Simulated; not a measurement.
The input:

```
crystal:
  lattice:
    - [2.4439118378, 1.4109931574, 1.9953717402]
    - [-2.4439118378, 1.4109931574, 1.9953717402]
    - [0.0, -2.8219863148, 1.9953717402]
  atoms:
    - { symbol: Hf, position: [0.5, 0.5, 0.5] }
    - { symbol: Br, position: [0.0, 0.0, 0.0] }
basis:
  ecutwfc: 420
kpoints:
  mp_grid: { grid: [18, 18, 18] }
  band_path:
    path:
      - [[0.0, 0.0, 0.0], [1.235e-05, 0.0, -0.5], [2.47e-05, -0.5, -0.49998765], [0.0, 0.0, 0.0], [0.5000247, -0.5, -0.49998765], [1.235e-05, 0.0, -0.5]]
      - [[0.5000247, -0.5, -0.49998765], [2.47e-05, -0.5, -0.49998765]]
    npoints: 14
hamiltonian:
  xc: pbe
scf:
  occupations: { method: gaussian, width: 0.1 }
  n_extra_bands: 6
output:
  forces: true
  stress: true
  eigenvalues: true
  populations: true
  dos: { projected: true, de: 0.02, nscf_kmesh: { grid: [22, 22, 22] } }
  bader: true
  write_density: true
  write_potential: true
  elf: true
  volumetric_format: npy
```

Launched with:
```bash
dft run input.yaml --threads 1 --pin off --max-ram 2048MiB --backend cpu --events-out ev --progress --plain --runs-dir out
```

Predict the main features of the band structure and density of states. The path is Γ–X–M–Γ–R–X|R–M.

A metal: 3 bands cross the Fermi level along this path. Bands cross the Fermi level on every line of the path. At M the nearest levels lie 0.41 eV below and 0.10 eV above the Fermi level. The density of states at the Fermi level isn't well fixed here: it changes fast, and within 0.3 eV it runs from 1.1 to 5 per eV and cell.

The structure is an invented one, so it need not be a known or stable phase. Spin-orbit coupling is left out, which matters for Hf. The run has no spin polarisation, and a density of states this high at the Fermi level may favour a magnetic state.

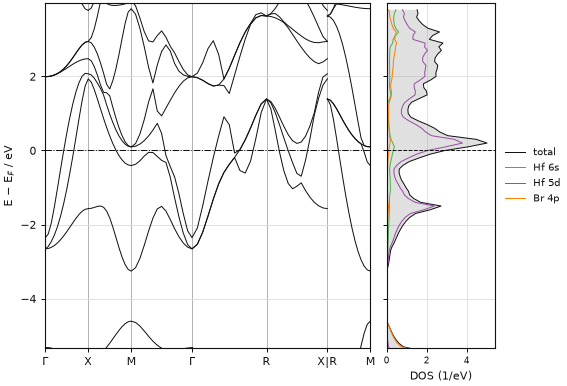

Band structure and density of states. Energies are counted from the Fermi level. The partial curves are projected on Löwdin-orthogonalised atomic shells.

Run time: the PBE single point behind this (2 atoms in its input) took 67 s (wall time) on one thread of Arm Neoverse V2, with a peak memory of 0.86 GiB. The host was shared with other jobs. The program was a development build.
